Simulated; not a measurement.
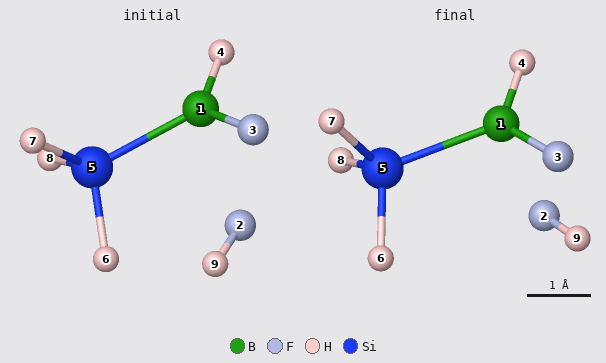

The structure of BSiH$_{5}$F$_{2}$ before (left) and after (right) a relaxation, at one scale.

The picture is a ball-and-stick view, seen at a tilt.

The run was meant to prepare an end point of a later path (reaction) calculation, from a guessed geometry; whether the relaxed structure still is that end point isn't judged here.

The calculation used an electronic-structure code, RKS PBE0-D4/6-31G*. (no spin polarisation; force threshold 0.03 eV/Å; at most 50 steps)

Summarise the run.

Answer. H9 moves most after the best rigid fit: 1.04 Å. By element the largest moves are H 1.04 Å, F 0.49 Å, B 0.26 Å, Si 0.21 Å. Some distances before and after: B1–Si5 1.979 → 2.032 Å, B1–F3 1.329 → 1.347 Å, Si5–H6 1.505 → 1.494 Å, F2–H9 0.931 → 0.938 Å. Bond angles that change, for instance: B1–Si5–H6 109.1° → 111.5°, B1–Si5–H7 112.9° → 110.6°. After 13 accepted moves (15 points after the start) the energy has fallen by 0.099 eV. The largest force component goes from 0.85 to 0.0039 eV/Å. The line search rejected the trial steps at points 9, 11 of the run, counted from 0. The forces were under the threshold at step 12 (counted from 0), but the run went on from there.

Cost: a run of the PBE0-D4/6-31G* relaxation behind this (9 atoms in its input) took 44 s on 2 threads of Intel Xeon Platinum 8175M (Skylake/Cascade Lake), with a peak memory of 0.17 GiB. The command was `dft run input.yaml --threads 2 --pin off --max-ram 3072MiB --backend cpu --events-out ev --progress --plain --runs-dir out`. The host was shared, and the program was a development build.
